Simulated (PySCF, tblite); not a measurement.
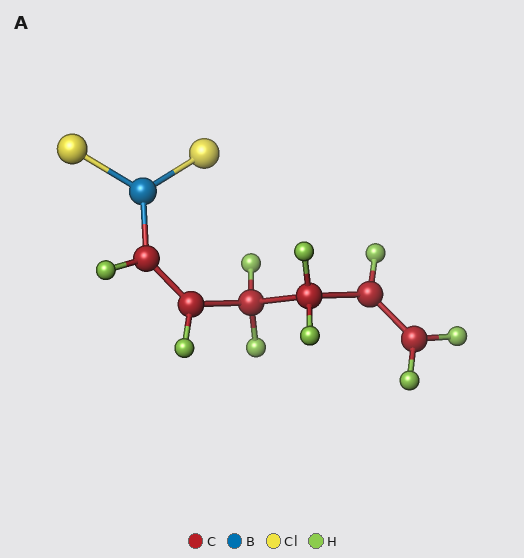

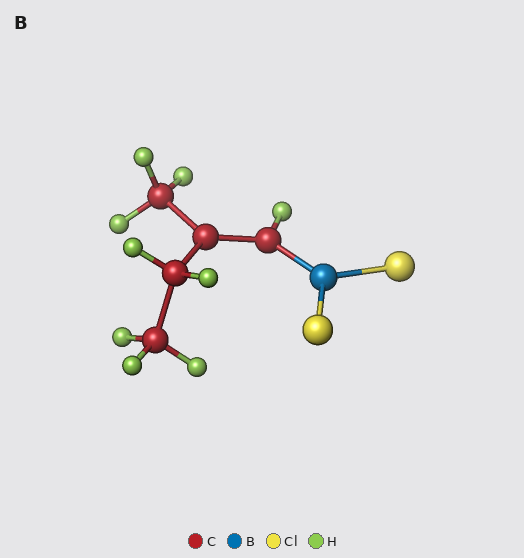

Two related species, optimised with GFN2-xTB; properties computed with PySCF 2.14.0. Both: charge 0, singlet.

**Identify both.**

A is C6H9BCl2 (C=CCC/C=C\B(Cl)Cl), B is C5H9BCl2 (CC/C(C)=C\B(Cl)Cl).

Compare them. With PBE0/pcSseg-1: dipole moment (D), HOMO–LUMO gap (eV), HOMO energy (Kohn–Sham orbital) (eV), shielding of B (ppm), Hirshfeld charge of B (e), IAO charge of B (e). With GFN2-xTB: mean B–C length (Å), mean B–Cl length (Å).

```csv
quantity,A,B
dipole moment (D),2.33,3.21
HOMO–LUMO gap (eV),5.56,5.85
HOMO energy (Kohn–Sham orbital) (eV),−7.60,−7.69
shielding of B (ppm),48.7,50.4
Hirshfeld charge of B (e),0.15,0.14
IAO charge of B (e),0.11,0.11
mean B–C length (Å),1.545,1.536
mean B–Cl length (Å),1.728,1.732
```

Each is one conformer, and GFN2-xTB frequency runs at these geometries show minima.

The geometry is semi-empirical. Around B such bond lengths and angles can be off by a tenth of an ångström or more and by several degrees, and values that hang on the shape move with them.

Wall-clock times with 17 to 18 atoms in the input: PBE0/pcSseg-1 NMR shielding in PySCF (2 runs), 74 to 90 s each. They ran on one thread of Arm Neoverse N1. The hosts were shared with other jobs, which can slow a run.
